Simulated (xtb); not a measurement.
Energy and gradient calculation of CH2GaNO

- system: CH2GaNO
- method: GFN0-xTB (xtb 6.7.1)

A bond length was changed on purpose from its optimised value.

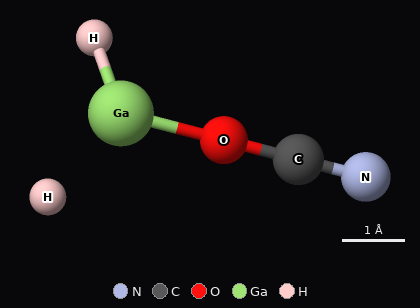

Fig. 1: The structure as given in the input (ball-and-stick view, seen at an oblique angle). Sticks mark near contacts. Bond lengths as drawn: C–N 1.14 Å, C–O 1.26 Å, Ga–H 1.54 Å and Ga–O 1.75 Å.

**The input (coord)**
```
$coord angs
     1.5447100    -2.3472140     1.6921220  N
     0.9094500    -1.4728640     1.3192420  C
     0.2068400    -0.5066040     0.9093020  O
    -0.7663200     0.8266360     0.3398820  Ga
    -0.5911800     1.2609300    -1.9257300  H
    -1.5954200     1.5153060     1.4411920  H
$end
```

**File xtb.inp**
```
$chrg 0
$spin 0
$end
```

Launch command:
```bash
xtb coord --json --gfn0 --grad --input xtb.inp | tee run.log
```

**Log**
```
* xtb version 6.7.1
   ID    Z sym.   atoms
    1    7 N      1
    2    6 C      2
    3    8 O      3
    4   31 Ga     4
    5    1 H      5, 6

           -------------------------------------------------
          |                Calculation Setup                |
           -------------------------------------------------

          program call               : xtb coord --json --gfn0 --grad --input xtb.inp
          coordinate file            : coord
          omp threads                :                     1

molecular fragmentation (1/2 indicates fragments):
111121
# atoms in fragment 1/2:     5     1
 fragment masses (1/2) :      112.75        1.01
CMA distance (Bohr)    :   5.563
constraining FC (au)   :  0.0500
########################################################################
[WARNING] Please study the warnings concerning your input carefully
-1- prog_main_parseArguments: The use of '--gfn0' is discouraged, please use '--gfn 0' next time
########################################################################

           -------------------------------------------------
          |                 G F N 0 - x T B                 |
           -------------------------------------------------

      * Hamiltonian:
        H0-scaling (s, p, d)           2.000000    2.486800    2.270000
        zeta-weighting                 1.000000
      * Dispersion:
        s8                             2.850000
        a1                             0.800000
        a2                             4.600000
        s9                             0.000000
      * Repulsion:
        kExp                           1.500000
        rExp                           1.000000
      * Coulomb:
        alpha                          0.000000
        third order                    atomic
        anisotropic                    false
      * Polar bond correction:
        rad-shift                      0.053700
        strength                      -0.012900
        en-exp                         3.484700
        en-scale                       0.509700

          ...................................................
          :                      SETUP                      :
          :.................................................:
          :  # basis functions                  26          :
          :  # atomic orbitals                  25          :
          :  # shells                           13          :
          :  # electrons                        20          :
          :  electronic temp.          300.0000000     K    :
          :  accuracy                    1.0000000          :
          :  -> integral cutoff          0.2500000E+02      :
          :  -> integral neglect         0.1000000E-07      :
          ...................................................
  Checking positiv definite overlap ...  done.

         #    Occupation            Energy/Eh            Energy/eV
      -------------------------------------------------------------
         1        2.0000           -0.7170108             -19.5109
       ...           ...                  ...                  ...
         4        2.0000           -0.5205505             -14.1649
         5        2.0000           -0.5203493             -14.1594
         6        2.0000           -0.5030054             -13.6875
         7        2.0000           -0.4835402             -13.1578
         8        2.0000           -0.4691505             -12.7662
         9        2.0000           -0.4332888             -11.7904
        10        2.0000           -0.4321156             -11.7585 (HOMO)
        11                         -0.2921307              -7.9493 (LUMO)
        12                         -0.1973327              -5.3697
        13                         -0.1939438              -5.2775
        14                         -0.1452406              -3.9522
        15                         -0.1114602              -3.0330
       ...                                ...                  ...
        25                          1.2939825              35.2111
      -------------------------------------------------------------
                  HL-Gap            0.1399848 Eh            3.8092 eV
             Fermi-level            0.0000000 Eh            0.0000 eV

 EHT (total)                   0 d,  0 h,  0 min,  0.002 sec
 EHT setup                      ...        0 min,  0.000 sec (  3.082%)
 Coordination number            ...        0 min,  0.000 sec (  2.135%)
 EEQ model density              ...        0 min,  0.000 sec (  1.649%)
 D4 Dispersion                  ...        0 min,  0.000 sec (  7.299%)
 Integral evaluation            ...        0 min,  0.000 sec ( 27.924%)
 Cholesky factorization         ...        0 min,  0.000 sec (  1.867%)
 Zeroth order Hamiltonian       ...        0 min,  0.000 sec ( 13.754%)
 Gradient calculation           ...        0 min,  0.001 sec ( 36.201%)

         :::::::::::::::::::::::::::::::::::::::::::::::::::::
         ::                     SUMMARY                     ::
         :::::::::::::::::::::::::::::::::::::::::::::::::::::
         :: total energy             -10.670922697460 Eh    ::
         :: gradient norm              0.185104772256 Eh/a0 ::
         :: HOMO-LUMO gap              3.809180884902 eV    ::
         ::.................................................::
         :: H0 energy                -10.659220956087 Eh    ::
         :: repulsion energy           0.124196494483 Eh    ::
         :: electrostat energy        -0.112692638675 Eh    ::
         :: -> Gsolv                   0.000000000000 Eh    ::
         ::    -> Gsasa                0.000000000000 Eh    ::
         ::    -> Gshift               0.000000000000 Eh    ::
         :: dispersion energy         -0.001226977313 Eh    ::
         :: short-range corr.         -0.021978619868 Eh    ::
         :: add. restraining           0.000000000000 Eh    ::
         :: total charge              -0.000000000000 e     ::
         :::::::::::::::::::::::::::::::::::::::::::::::::::::

           -------------------------------------------------
          |                Property Printout                |
           -------------------------------------------------

    * Orbital Energies and Occupations

         #    Occupation            Energy/Eh            Energy/eV
      -------------------------------------------------------------
         1        2.0000           -0.7170108             -19.5109
         2        2.0000           -0.6811936             -18.5362
         3        2.0000           -0.5694058             -15.4943
         4        2.0000           -0.5205505             -14.1649
         5        2.0000           -0.5203493             -14.1594
         6        2.0000           -0.5030054             -13.6875
         7        2.0000           -0.4835402             -13.1578
         8        2.0000           -0.4691505             -12.7662
         9        2.0000           -0.4332888             -11.7904
        10        2.0000           -0.4321156             -11.7585 (HOMO)
        11                         -0.2921307              -7.9493 (LUMO)
        12                         -0.1973327              -5.3697
        13                         -0.1939438              -5.2775
        14                         -0.1452406              -3.9522
        15                         -0.1114602              -3.0330
        16                         -0.0934918              -2.5440
        17                         -0.0664069              -1.8070
        18                         -0.0028224              -0.0768
        19                          0.0188452               0.5128
        20                          0.0359694               0.9788
        21                          0.0562269               1.5300
       ...                                ...                  ...
        25                          1.2939825              35.2111
      -------------------------------------------------------------
                  HL-Gap            0.1399848 Eh            3.8092 eV
             Fermi-level            0.0000000 Eh            0.0000 eV

     #   Z          covCN         q      C6AA      α(0)
     1   7 N        0.911    -0.750    41.428     9.317
     2   6 C        1.778     0.713    18.153     6.879
     3   8 O        1.613    -0.540    23.621     6.573
     4  31 Ga       1.691     0.642   239.571    34.011
     5   1 H        0.014    -0.034     9.283     5.571
     6   1 H        0.908    -0.031     3.659     2.993

 Mol. C6AA /au·bohr⁶  :       1256.950328
 Mol. C8AA /au·bohr⁸  :      63972.548054
 Mol. α(0) /au        :         65.343127

Wiberg/Mayer (AO) data.
largest (>0.10) Wiberg bond orders for each atom

 ---------------------------------------------------------------------------
     #   Z sym  total        # sym  WBO       # sym  WBO       # sym  WBO
 ---------------------------------------------------------------------------
     1   7 N    2.646 --     2 C    2.307     3 O    0.307
     2   6 C    3.872 --     1 N    2.307     3 O    1.539
     3   8 O    2.560 --     2 C    1.539     4 Ga   0.686     1 N    0.307
     4  31 Ga   2.289 --     6 H    0.876     3 O    0.686     5 H    0.677
     5   1 H    0.702 --     4 Ga   0.677
     6   1 H    0.915 --     4 Ga   0.876
 ---------------------------------------------------------------------------

Topologies differ in total number of bonds
Writing topology from bond orders to xtbtopo.mol

 dipole moment from electron density (au)
     X       Y       Z
  -2.3521   2.8185   0.0577  total (Debye):    9.332

           -------------------------------------------------
          | TOTAL ENERGY              -10.670922697460 Eh   |
          | GRADIENT NORM               0.185104772256 Eh/α |
          | HOMO-LUMO GAP               3.809180884902 eV   |
           -------------------------------------------------

------------------------------------------------------------------------
------------------------------------------------------------------------
 total:
 *  cpu-time:     0 d,  0 h,  0 min,  0.012 sec
 * ratio c/w:     1.000 speedup
 SCF:
 *  cpu-time:     0 d,  0 h,  0 min,  0.002 sec
 * ratio c/w:     0.999 speedup
```

**Standard error**
```
normal termination of xtb
```

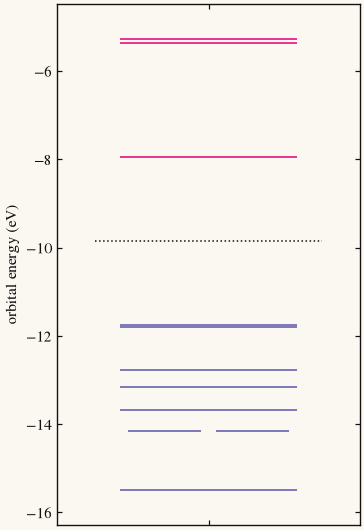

Fig. 2: Orbital energies near the frontier; the dotted line parts filled from empty levels, and levels within 0.02 eV of each other stand side by side. Highest filled −11.76 eV, lowest empty −7.95 eV, 3.81 eV apart.

**Results in brief**

```json
{"quantity": "outcome", "value": "converged"}
{"quantity": "electrons treated", "value": "20"}
{"quantity": "total energy", "value": "−10.670923 hartree"}
{"quantity": "dispersion energy", "value": "−0.001227 hartree"}
{"quantity": "basis functions", "value": "26"}
{"quantity": "largest force", "value": "7.739 eV/Å"}
{"quantity": "HOMO", "value": "−11.76 eV"}
{"quantity": "LUMO", "value": "−7.95 eV"}
{"quantity": "dipole moment", "value": "9.33 D"}
{"quantity": "hardware", "value": "1 thread of Intel Xeon @ 2.50GHz (Skylake/Cascade Lake), 96 GiB of memory available, shared host"}
{"quantity": "peak memory", "value": "0.069 GiB"}
```
